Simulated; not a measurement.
# Gap series from Ru(0001) / 4.75 Å vacuum / Ru(0001), part 2 of 2

Wanted: the decay constant and apparent barrier from a series of gaps about Ru(0001) / 4.75 Å vacuum / Ru(0001).

unnamed code; plane-wave DFT, LDA, PAW files; density and current solved under bias between two reservoirs (Landauer), atoms on ideal sites; PAW set soft_1.

So far, I/V at the lowest positive bias, per cell (G₀): step 2 (gap of 4.75 Å) 0.131; step 3 (another cell, gap 6.5 A, plane to plane) 0.00837.

### Step 4. The sweep at 3.25 Å, gap 3.25 A, plane to plane

The gap changes to 3.25 Å.

The cell differs from the one that the last finished run ended in (c 67.601 → 64.351 Å).

input.yaml

```yaml
crystal:
  lattice:
    - [2.7058, 0.0, 0.0]
    - [-1.3529, 2.3432915376, 0.0]
    - [0.0, 0.0, 64.3509]
  atoms:
    - { symbol: Ru, position: [0.3333333333, 0.6666666667, 0.1087785874] }
    - { symbol: Ru, position: [0.6666666667, 0.3333333333, 0.1420485184] }
    - { symbol: Ru, position: [0.3333333333, 0.6666666667, 0.1753184493] }
    - { symbol: Ru, position: [0.6666666667, 0.3333333333, 0.2085883803] }
    - { symbol: Ru, position: [0.3333333333, 0.6666666667, 0.2418583112] }
    - { symbol: Ru, position: [0.6666666667, 0.3333333333, 0.2751282422] }
    - { symbol: Ru, position: [0.3333333333, 0.6666666667, 0.3083981731] }
    - { symbol: Ru, position: [0.6666666667, 0.3333333333, 0.3416681041] }
    - { symbol: Ru, position: [0.3333333333, 0.6666666667, 0.3749380351] }
    - { symbol: Ru, position: [0.6666666667, 0.3333333333, 0.408207966] }
    - { symbol: Ru, position: [0.3333333333, 0.6666666667, 0.441477897] }
    - { symbol: Ru, position: [0.6666666667, 0.3333333333, 0.4747478279] }
    - { symbol: Ru, position: [0.6666666667, 0.3333333333, 0.5252521721] }
    - { symbol: Ru, position: [0.3333333333, 0.6666666667, 0.558522103] }
    - { symbol: Ru, position: [0.6666666667, 0.3333333333, 0.591792034] }
    - { symbol: Ru, position: [0.3333333333, 0.6666666667, 0.6250619649] }
    - { symbol: Ru, position: [0.6666666667, 0.3333333333, 0.6583318959] }
    - { symbol: Ru, position: [0.3333333333, 0.6666666667, 0.6916018269] }
    - { symbol: Ru, position: [0.6666666667, 0.3333333333, 0.7248717578] }
    - { symbol: Ru, position: [0.3333333333, 0.6666666667, 0.7581416888] }
    - { symbol: Ru, position: [0.6666666667, 0.3333333333, 0.7914116197] }
    - { symbol: Ru, position: [0.3333333333, 0.6666666667, 0.8246815507] }
    - { symbol: Ru, position: [0.6666666667, 0.3333333333, 0.8579514816] }
    - { symbol: Ru, position: [0.3333333333, 0.6666666667, 0.8912214126] }
kpoints:
  mp_grid: { grid: [8, 8, 1] }
hamiltonian:
  xc: lda
  pseudopotentials: { kind: paw, paw: { folder: soft_1 }, xc_functional: pbe }
scf:
  occupations: { method: fermi_dirac, width: 0.1 }
  max_iter: 80
output:
  current_voltage:
    leads: [[5, 7], [17, 19]]
    bias: [0.6]
    kmesh: [18, 18]
    de: 0.036
    electrode_ends: [11, 12]
  write_potential: true
  write_density: true
  volumetric_format: npy
```

The run is started by

```
dft run input.yaml --threads 4 --pin off --max-ram 15360MiB --backend cpu --events-out ev --progress --plain --runs-dir out
```

Numbers of over 12 decimals in the logs are rounded to 6 here.

Log:

```text
[...]
Crystal: 24 atoms, lattice volume = 408.015 Å³
Basis set: ecut = 420 eV, 8069 PW (Γ)
Bands: 231, of which v1, the nominal top of the filled ones, is band 192 counted from 1 (191 counted from 0)
Symmetry: 12 space group operations
[...]
k-points: 10 of 64 (time reversal used)
[...]
k-point 2: bands = [... 188 lower, 16.4935, 16.5626, 16.5646, 16.6676, 16.6712, 16.7939, 16.7962, 16.8022, ... 35 higher]
  k-point 9: bands = [... 188 lower, 17.7833, 17.9535, 17.9557, 18.1983, 18.2105, 18.2278, 18.2429, 18.2668, ... 35 higher]
--- Current–voltage curve ---
[...]
electrodes : end at 30.55 and 33.80 Å
  density    : 408 bands, filled at a thermal energy of 1.000e-1 eV; current at 300 K
[...]
At 0 V the conductance is 3.1784e-5 S, 5.0129e14 S/m².
[key lines of the parts left out:]
SCF converged after 12 iterations
Free energy (F): -138195.564865 eV
Fermi energy:    17.283751 eV
```

It took 7.9 min on 4 threads of Arm Neoverse V1, shared host; peak memory 4 GiB.

This step gave:

```
free energy                               : -138195.5649 eV
energy at zero smearing                   : -138195.2212 eV
Fermi energy                              : 17.28 eV
conductance at 0 V                        : 5.01e14 S/m²
conductance at 0 V per cell               : 0.4102 G₀
current at 0.6 V                          : 1.58e-5 A
voltage drop at 0.6 V                     : 0.4182 V
I/V at the lowest positive bias, per cell : 0.3407 G₀
```

Cell area 6.340 Å². The current through one cell, I by bias:

| bias (V) | current through one cell, I (μA) |
| --- | --- |
| 0.000 | 0 |
| 0.600 | 15.8 |

I/V at 0.6 V is 0.3407 G0 per cell, against 0.008369 at 6.5 Å.

By hand for the two widest gaps: β = ln(0.131/0.00837) / (6.5 − 4.75) Å = 1.57 Å⁻¹, and ħ²β²/8m = 0.9525 eV Å² × β² = 2.36 eV.

### Step 5. The ladder

Times are for 4 threads of Arm Neoverse V1, shared host. The runs compared:

| no. | gap (A, plane to plane) | I/V at the lowest positive bias, per cell (G₀) | current at 0.6 V (A) | time | memory (GiB) |
| --- | --- | --- | --- | --- | --- |
| 1 | 3.25 | 0.3407 | 1.58e-5 | 7.9 min | 4.0 |
| 2 | 4.75 | 0.1313 | 6.10e-6 | 8 min | 4.4 |
| 3 | 6.5 | 0.008369 | 3.89e-7 | 8.1 min | 4.3 |

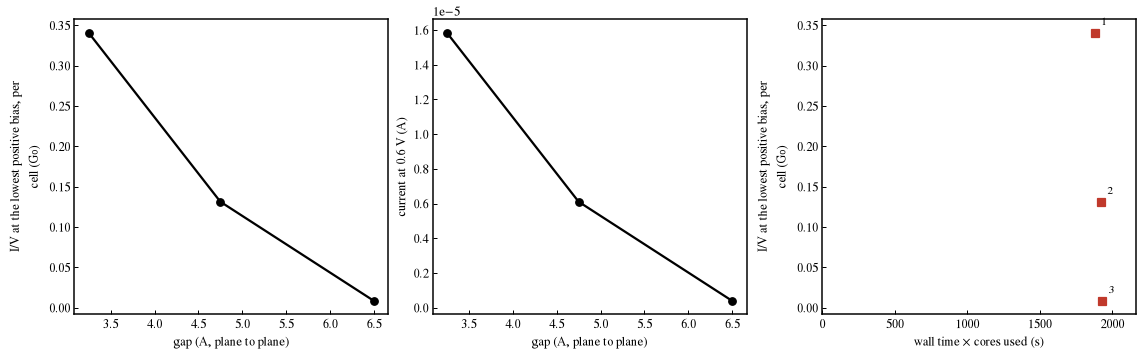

The series as plots; the last panel sets the first result against cost, with the runs numbered as in the table.

The runs together. Table of transmission per spin at 0 V, zone mean by energy, zero at the Fermi level:

| energy (eV) | 3.25 | 4.75 | 6.5 |
| --- | --- | --- | --- |
| -0.288 | 0.349 | 0.144 | 0.0221 |
| -0.252 | 0.327 | 0.155 | 0.0330 |
| -0.216 | 0.350 | 0.167 | 0.0196 |
| -0.180 | 0.422 | 0.144 | 0.0159 |
| -0.144 | 0.448 | 0.148 | 0.0128 |
| -0.108 | 0.418 | 0.210 | 0.0110 |
| -0.072 | 0.415 | 0.195 | 0.0111 |
| -0.036 | 0.443 | 0.172 | 0.00842 |
| 0.000 | 0.403 | 0.165 | 0.0166 |
| 0.036 | 0.395 | 0.179 | 0.00926 |
| 0.072 | 0.354 | 0.180 | 0.00796 |
| 0.108 | 0.368 | 0.163 | 0.00726 |
| 0.144 | 0.385 | 0.169 | 0.00614 |
| 0.180 | 0.399 | 0.118 | 0.0170 |
| 0.216 | 0.421 | 0.110 | 0.0144 |
| 0.252 | 0.390 | 0.117 | 0.0209 |
| 0.288 | 0.425 | 0.108 | 0.0171 |

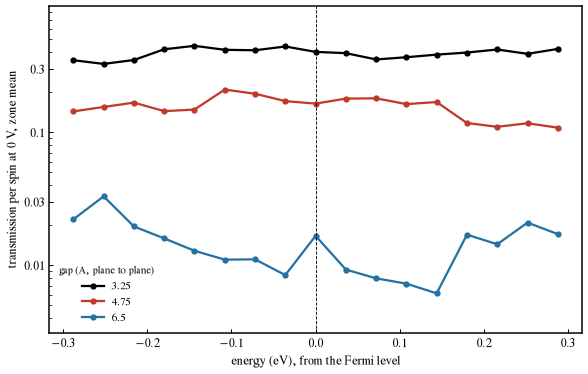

Transmission per spin at 0 V, zone mean against energy.

### Step 6. Results

```yaml
i_v_at_0p6_v_gap_3p25_a: 0.3407 G0 per cell
i_v_at_0p6_v_gap_4p75_a: 0.1313 G0 per cell
i_v_at_0p6_v_gap_6p5_a: 0.008369 G0 per cell
decay_constant_beta_over_all_gaps: 1.15 Å⁻¹
decay_constant_beta_between_the_two_widest_gaps: 1.57 Å⁻¹
apparent_barrier_2beta_2_8m_from_the_widest_gaps: 2.36 eV
```

In words: Between the two widest gaps the current (at 0.6 V) falls by a factor of 4.8 per ångström (β = 1.6 Å⁻¹), an apparent barrier of 2.4 eV. The gaps are counted from plane to plane of nuclei. Over all gaps β is 1.2 Å⁻¹, lower, since the current saturates towards contact (0.34 G0 per cell at 3.25 Å). That is far under a work function; overlap of the surface potentials can't be assumed to explain it, and resonant states of the two faces may carry the current. The conductance at 0 V is 1.3 times I/V at 4.75 Å. At 4.75 Å the 0 V transmission averaged over ±0.3 eV is 0.16; the step from there to 0.13 is the change of the transmission under bias. The decay is taken from the current. At 0.6 V the share of the bias that falls between the cuts in the two leads rises from 70 % at 3.25 Å to 99.5 % at 6.5 Å. On every other k-point the current at 6.5 Å differs by up to 7.4 % (at 0.6 V), a sign, though no proof, that the mesh serves.

[Logs are printed without paths, hosts, clocks, repeated set-up lines and the standing remarks that a program may print on its own settings, such as how far it seeks lower states.]

[Hosts, paths, dates, database ids (printed as entryN), source tags and the programs' standing remarks are cut or masked in the printed files.]
